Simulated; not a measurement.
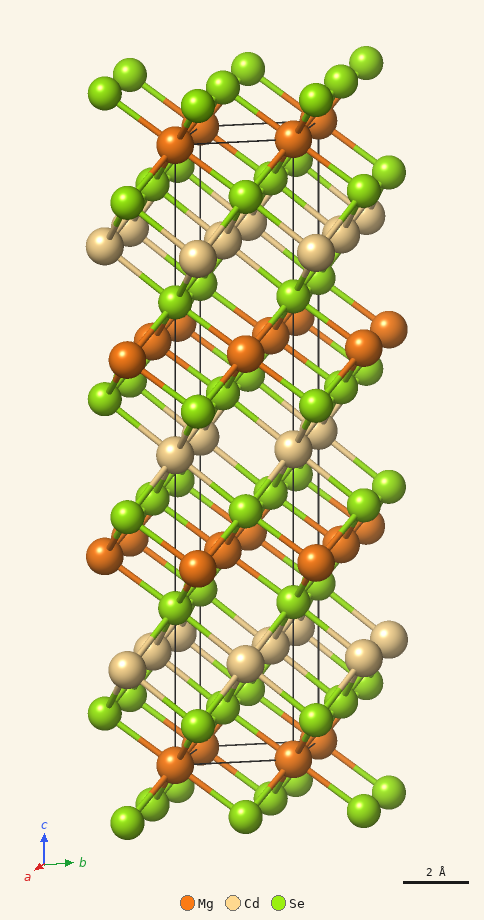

View slightly off an axis, drawn as a ball-and-stick model. Thin lines show the conventional unit cell, with boundary atoms drawn in all their periodic places. Bonded neighbours in the next cells are drawn too.

MgCdSe2, α-NaFeO₂ type, space group R-3m (No. 166), a = 3.887 Å, b = 3.887 Å, c = 19.582 Å, α = 90.00°, β = 90.00°, γ = 120.00°. It goes back to a structure type filled with these elements by a generator (whether the compound takes this form wasn't checked). The cell was then strained or its atoms displaced on purpose. An electronic-structure calculation with the program was run on it.

This one geometry was computed with an electronic-structure code (DFT, plane waves, PAW) at three levels of theory: r2SCAN, HSE06 and PBE. It was relaxed with r2SCAN and then strained.

Question: Which level gives the highest pressure at this volume, and what does that say about its equilibrium volume?

Answer: Highest: PBE (3.0 GPa), which points to the largest equilibrium volume. Lowest, with the smallest volume: r2SCAN (1.5 GPa) and HSE06 (1.3 GPa). Levels within 0.5 GPa of each other can't be told apart.

Question: How does the band gap change with the level of theory?

Answer: PBE: a gap of 0.54 eV, indirect; r2SCAN: a gap of 1.08 eV, indirect; HSE06: a gap of 1.38 eV, indirect.

Question: Collect the results in a table.

Answer:
| level | cutoff (eV) | k-mesh of the run's cell | gap (eV) | pressure (GPa) |
| --- | --- | --- | --- | --- |
| r2SCAN | 500 | 8×8×8 | 1.08 | 1.5 |
| HSE06 | 420 | 6×6×6 | 1.38 | 1.3 |
| PBE | 420 | 8×8×8 | 0.54 | 3.0 |

Gaps are taken on the k-mesh, the band path or extra points of each run.

Wall times with 4 atoms in the input: PBE single point, 1.2 s; r2SCAN single point, 2.5 s; HSE06 single point, 74 s. They ran on 4 threads (processor not recorded). Launch command: `dft run input.yaml --threads 4 --pin off --max-ram 3686MiB --backend cpu --events-out ev --progress --plain --runs-dir out`. The times give a sense of scale, and aren't a controlled comparison. The program was a development build.
